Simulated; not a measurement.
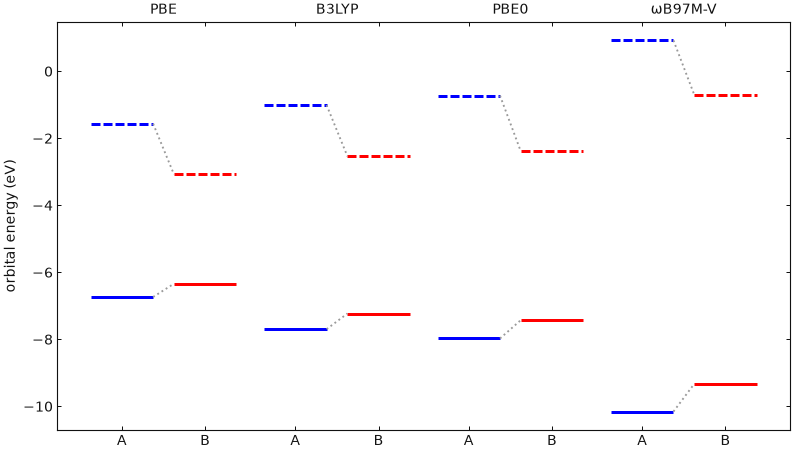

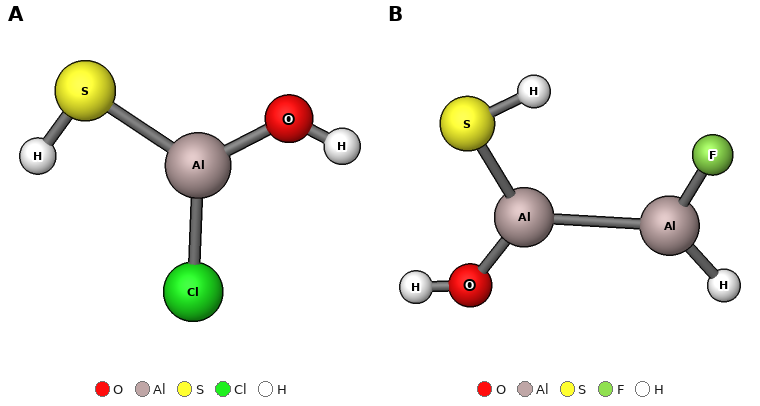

One change: A, AlH₂SOCl (SMILES [OH][Al]([SH])[Cl]), becomes B, Al₂H₃SOF (SMILES [OH][Al]([SH])[AlH][F]). Cl on Al is replaced by AlHF (bound through Al). HOMO (solid) and LUMO (dashed) computed in def2-TZVPP at PBE0-D4/def2-TZVP geometries, both minima by their frequencies, gas phase. Empty levels above zero depend strongly on the basis.

What does the change do to HOMO and LUMO?

PBE: the HOMO rises by 0.40 eV, the LUMO falls by 1.51 eV, and the separation goes from 5.17 to 3.26 eV. B3LYP: the HOMO rises by 0.47 eV, the LUMO falls by 1.53 eV, and the separation goes from 6.69 to 4.69 eV. PBE0: the HOMO rises by 0.55 eV, the LUMO falls by 1.67 eV, and the separation goes from 7.25 to 5.03 eV. ωB97M-V: the HOMO rises by 0.83 eV, the LUMO falls by 1.63 eV, and the separation goes from 11.08 to 8.63 eV.

Do the functionals agree on the effect?

They agree on the direction for both levels; the HOMO shift lies between 0.40 and 0.83 eV and the LUMO shift between −1.67 and −1.51 eV, while the separations themselves differ by up to 5.9 eV between functionals.

Note: one conformer of each flexible molecule.
